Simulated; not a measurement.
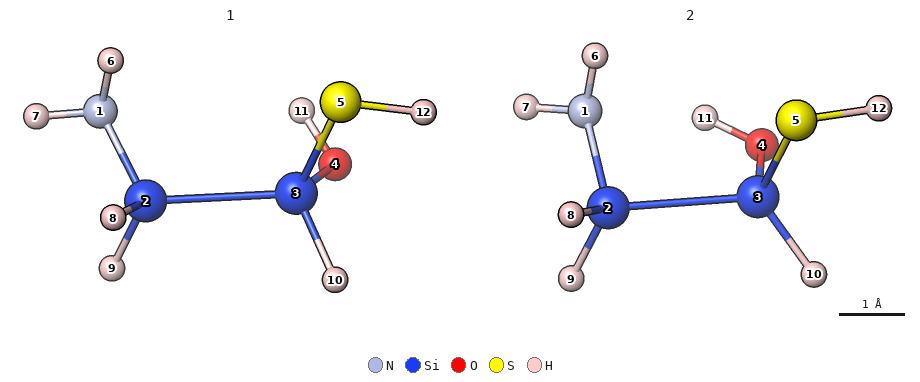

Two geometries of Si2NH7SO (coarse preliminary run), drawn at one scale. One is the start of a relaxation, the other its converged end. Style: ball-and-stick. Shown face on.

All numbers below come from RKS PBE-D4/def2-SVP. (force threshold 0.03 eV/Å; at most 200 steps)

### Which geometry has the lower energy?

Structure 2 is the relaxed one. The start comes from a force field. The energy falls by 82.5 kJ/mol in 19 accepted moves (21 points after the start). The largest force component goes from 3.6 to 0.015 eV/Å. The line search rejected the trial steps at points 10, 12 of the run, counted from 0. The atom that moves furthest after the best rigid fit is H11 (0.92 Å). By element the largest moves are H 0.92 Å, O 0.60 Å, S 0.44 Å, N 0.40 Å, Si 0.25 Å. Among the contacts that change: N1–Si2 1.655 → 1.784 Å, Si3–O4 1.619 → 1.684 Å, N1–H6 1.091 → 1.027 Å, O4–H11 1.054 → 0.992 Å. Bond angles that change, for instance: N1–Si2–Si3 112.4° → 95.5°, Si2–Si3–O4 113.3° → 98.6°, Si2–Si3–H10 110.6° → 121.7°. Among other motions, groups turn about Si3–O4 by about 20°.

The run behind this (12 atoms in its input) took 29 s on 4 threads of Arm Neoverse V2. The command was `dft run in.yaml --threads 4 --pin off --events-out ev --progress --plain --max-ram 10444MiB`. The host was shared, and the program was a development build.
